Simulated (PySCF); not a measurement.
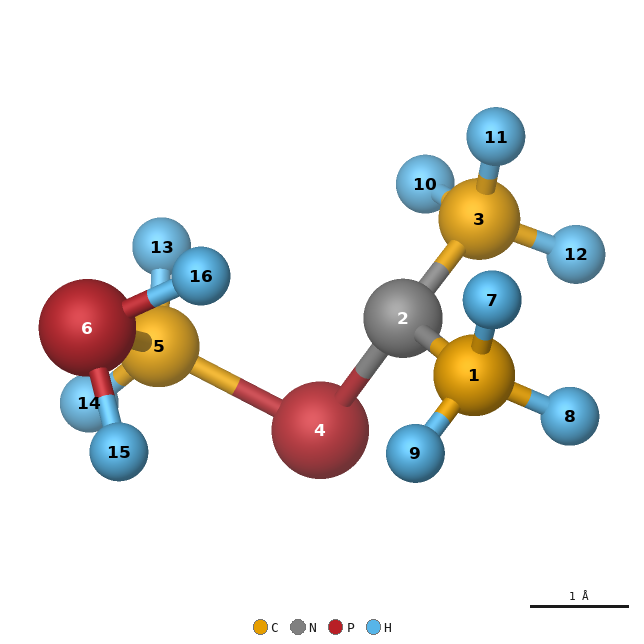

The atoms are numbered. Charge −1, singlet. The computed structure is the end point of a GFN2-xTB optimisation. No frequency run is at hand to confirm it as a minimum.

Give these bond angles: C1–N2–P4, N2–C1–H7, N2–C3–H10, N2–C3–H11, N2–C3–H12, N2–P4–C5, C3–N2–P4, P4–C5–P6, P4–C5–H13, C5–P6–H15, P6–C5–H13, P6–C5–H14.

```csv
angle,degrees
C1–N2–P4,115.8
N2–C1–H7,109.4
N2–C3–H10,108.8
N2–C3–H11,109.4
N2–C3–H12,113.2
N2–P4–C5,94.9
C3–N2–P4,116.0
P4–C5–P6,117.1
P4–C5–H13,112.0
C5–P6–H15,96.9
P6–C5–H13,105.3
P6–C5–H14,107.7
```

Run time: the TDDFT CAM-B3LYP/def2-SVPD run behind this (16 atoms in its input) took 90 s of wall time on one thread (processor not recorded).
